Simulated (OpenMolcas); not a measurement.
**Si2NH6 (SMILES [SiH2]N[SiH3]), step by step**

Wanted: a single-point energy (ROHF/ANO-R0), then the energy (CASSCF(3,3)/ANO-R1), then the energy along one coordinate (CASPT2(3,3)/ANO-R1), then an energy scan (SC-NEVPT2(3,3)/ANO-R1), then an energy scan (MC-PDFT[tPBE](3,3)/ANO-R1) of Si2NH6. 

Program for the calculation: OpenMolcas 26.06.

## Step 1: The molecule

Si2NH6 has 9 atoms, charge 0, and is taken as a doublet. As SMILES, `[SiH2]N[SiH3]`. The shape is that of a PBE0-D4/def2-TZVP optimisation. This is one conformer, not always the lowest.

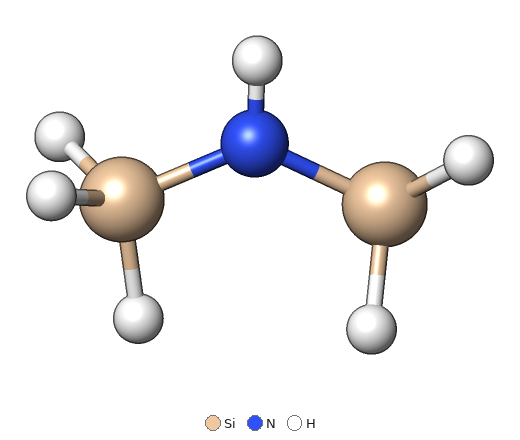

Viewed from a chosen angle; silicon light orange, nitrogen blue, hydrogen white.

## Step 2: A single-point energy at ROHF/ANO-R0 (sfX2C) (run 1)

File geom.xyz:

```xyz
9

Si    -1.200900     0.925300    -0.948400
N      0.196900     0.625800     0.025200
Si     0.611700    -0.820500     0.880200
H     -1.616500    -0.372000    -1.554500
H     -0.842900     1.913400    -2.010900
H      0.764100     1.439300     0.222200
H      1.982600    -1.276500     0.525400
H     -0.378200    -1.853400     0.488500
H      0.571600    -0.627700     2.355400
```

File step1.input:

```
&GATEWAY
 Coord=geom.xyz
 Basis=ANO-R0
 Group=NoSym

&SEWARD

&SCF
 UHF
 Spin=2
 PrOrbitals=0

&RASSCF
 FileOrb=$Project.UnaOrb
 Spin=2
 Nactel=1 0 0
 Inactive=20
 Ras2=1
 OutOrbitals=Canonical
 OrbListing=Nothing
```

Command:

```bash
$ export MOLCAS_MEM=1860
$ pymolcas step1.input > step1.log
```

The program printed, cut to the lines that bear on the results:

```text
--- Start Module: gateway ---
[...]
--- Stop Module: gateway /rc=_RC_ALL_IS_WELL_ ---
[...]
      Basis functions           29
[...]
--- Start Module: scf ---
[...]
       Convergence after  14 Iterations
[...]
::    Total SCF energy                               -636.3248816519
[...]
      Total spin, S                                     0.5024204840
[...]
--- Stop Module: scf /rc=_RC_ALL_IS_WELL_ ---
--- Start Module: rasscf ---
[...]
      Number of active orbitals                  1
[...]
      Spin quantum number                      0.5
[...]
      Active orbitals                            1
[...]
      Number of CSFs                             1
[...]
      Number of root(s) required                 1
[...]
      Convergence after  9 iterations
[...]
      printout of CI-coefficients larger than  0.05 for root  1
      energy=    -636.324106
      conf/sym  1     Coeff  Weight
             1  u   1.00000 1.00000
      Natural orbitals and occupation numbers for root  1
      sym 1:   1.000000
      ************************************************************************************************************************
      *                                                    Final results                                                     *
[...]
::    RASSCF root number  1 Total energy:   -636.32410637
[...]
      Total electronic charge=   41.000000
      Total            charge=   -0.000000
[...]
      Dipole Moment (debye):
      Origin of the operator (angstrom)=   -0.1742    0.1436   -0.0201
                   X=  4.1091E-01               Y=  1.8335E+00               Z=  9.2974E-01           Total=  2.0964E+00
      Quadrupole Moment (debye*angstrom):
[...]
--- Stop Module: rasscf /rc=_RC_ALL_IS_WELL_ ---
[...]
```

Wall time 4.2 s (1 thread of Arm Neoverse V1, shared host); peak memory 0.38 GiB.

## Step 3: The energy at CASSCF(3,3)/ANO-R1 (sfX2C, RICD fitting) (run 2)

geom.xyz is that of step 2.

File step2.input:

```
* H6NSi2 CASSCF

&GATEWAY
 Coord=geom.xyz
 Basis=ANO-R0
 Group=NoSym

&SEWARD

&RASSCF
 FileOrb=$CurrDir/step1.RasOrb
 Alter=2
 1 14 20
 1 22 29
 Spin=2
 Nactel=3 0 0
 Inactive=19
 Ras2=3
 OrbListing=Nothing
>>> COPY $Project.RunFile RUNFIL1
>>> COPY $Project.RasOrb INPORB

&GATEWAY
 Coord=geom.xyz
 Basis=ANO-R1
 Group=NoSym
 RICD

&SEWARD
>>> COPY $Project.RunFile RUNFIL2

&EXPBAS

&RASSCF
 FileOrb=$Project.ExpOrb
 Spin=2
 Nactel=3 0 0
 Inactive=19
 Ras2=3
 OrbListing=Nothing
```

Command:

```bash
$ export MOLCAS_MEM=1860
$ pymolcas step2.input > step2.log
```

The program printed, cut to the lines that bear on the results:

```text
--- Start Module: gateway ---
[...]
      Basis functions           29
[...]
      Number of active orbitals                  3
[...]
      Spin quantum number                      0.5
[...]
      Active orbitals                            3
[...]
      Number of CSFs                             8
[...]
      Number of root(s) required                 1
[...]
      Convergence after 23 iterations
[...]
      printout of CI-coefficients larger than  0.05 for root  1
      energy=    -636.337632
      conf/sym  111     Coeff  Weight
             1  2u0   0.99494 0.98991
             8  0u2   0.09519 0.00906
      Natural orbitals and occupation numbers for root  1
      sym 1:   1.980264   1.000191   0.019545
      ************************************************************************************************************************
      *                                                    Final results                                                     *
[...]
::    RASSCF root number  1 Total energy:   -636.33763186
[...]
      Basis functions           80
[...]
      Convergence after 32 iterations
[...]
::    RASSCF root number  1 Total energy:   -637.09337646
[...]
      Total electronic charge=   41.000000
      Total            charge=   -0.000000
[...]
```

Run time: 13 s. Hardware: 1 thread of Arm Neoverse V1, shared host; peak memory 0.38 GiB.

(Part 1 of 4 ends here.)
